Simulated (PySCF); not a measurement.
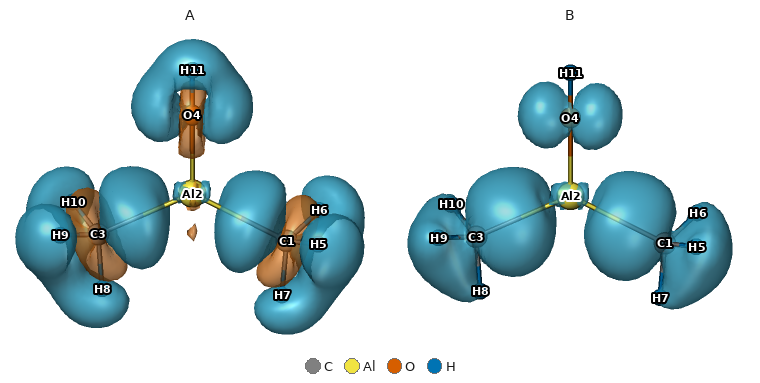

Figure. C2H7AlO, SMILES `C[Al](C)O`. The Fukui function f⁻ from two separate SCF calculations and the density of the HOMO, at ±0.015 e/Å³ (light blue positive, orange negative).

Level of theory: B3LYP/def2-SVPD (PySCF), at a geometry from GFN2-xTB. No frequency check shows the geometry to be a minimum.

The calculation's input:

```python
import numpy as np
from pyscf import gto, scf, dft
from pyscf.scf import atom_ks, atom_hf
from scipy.linalg import block_diag

def solve(mol, dm0=None, hcore=None):
    mf = (dft.UKS if mol.spin else dft.RKS)(mol, xc='b3lyp')
    mf.grids.level = 3
    mf = mf.density_fit(auxbasis='def2-universal-jkfit')
    mf.conv_tol, mf.max_cycle = 1e-8, 80
    if hcore is not None:
        mf.get_hcore = lambda *args: hcore
    mf.kernel(dm0)
    if not mf.converged:
        mf = mf.newton().run(mf.mo_coeff, mf.mo_occ, max_cycle=30)
    assert mf.converged, 'SCF not converged'
    return mf

mol = gto.M(atom='''
C      1.76851    -0.87979    -0.00093
Al     0.00023     0.05245     0.00480
C     -1.76720    -0.88202    -0.00093
O     -0.00167     1.69989    -0.00157
H      2.41658    -0.50776     0.79729
H      2.30715    -0.70584    -0.93637
H      1.68437    -1.96026     0.12351
H     -1.68169    -1.96239     0.12351
H     -2.41574    -0.51082     0.79729
H     -2.30606    -0.70876    -0.93637
H     -0.00208     2.64584    -0.00746
''', basis='def2-svpd', charge=0, spin=0, verbose=4)
mf = solve(mol)
out = dict(e0=mf.e_tot, dm0=mf.make_rdm1(), c=mf.mo_coeff, occ=mf.mo_occ, eps=mf.mo_energy)
for name, dq, spin in [('cation', 1, 1), ('anion', -1, 1)]:
    ion = mol.copy().set(charge=mol.charge + dq, spin=spin).build()
    mi = solve(ion)
    if spin and dq > 0 and mol.nao < 130:
        c, _, stable, _ = mi.stability(return_status=True)
        if not stable:
            mi = solve(ion, mi.make_rdm1(c, mi.mo_occ))
    print(name, 'vertical energy change / eV', (mi.e_tot - mf.e_tot) * 27.211386)
    out.update({'e_' + name: mi.e_tot, 'dm_' + name: mi.make_rdm1(), 's2_' + name: mi.spin_square()[0], 'eps_' + name: mi.mo_energy, 'occ_' + name: mi.mo_occ})
# spherically averaged free atoms, for the promolecule
atm = atom_ks.get_atm_nrks(mol, xc='b3lyp')
pro = block_diag(*[(atm[a[0]][2] * atm[a[0]][3]) @ atm[a[0]][2].T for a in mol._atom])
np.savez('result.npz', pro=pro, **out)
```

Run with:

```sh
OMP_NUM_THREADS=1 python input.py
```

The run took 63 s on 1 thread of Intel(R) Xeon(R) Platinum 8259CL CPU @ 2.50GHz (Skylake/Cascade Lake), with other jobs on the host, peak memory 0.65 GiB.

Partitions, critical points and surface values were worked out afterwards from this run's density.

Which panel is which, and how good is the frozen-orbital picture?

A is f⁻ (it has negative regions), B the HOMO density. The HOMO lies on C1 and C3 (27 % each), Al2 (17 %) and O4 (10 %); f⁻ (Hirshfeld-condensed) is largest on Al2 (0.15), C1 and C3 (0.15 each) and O4 (0.10); the vertical ionisation energy is 9.36 eV (the stability of the cation's solution wasn't checked). Relaxation shifts 27 % of the electron between atoms. The orbital energy is −7.13 eV.
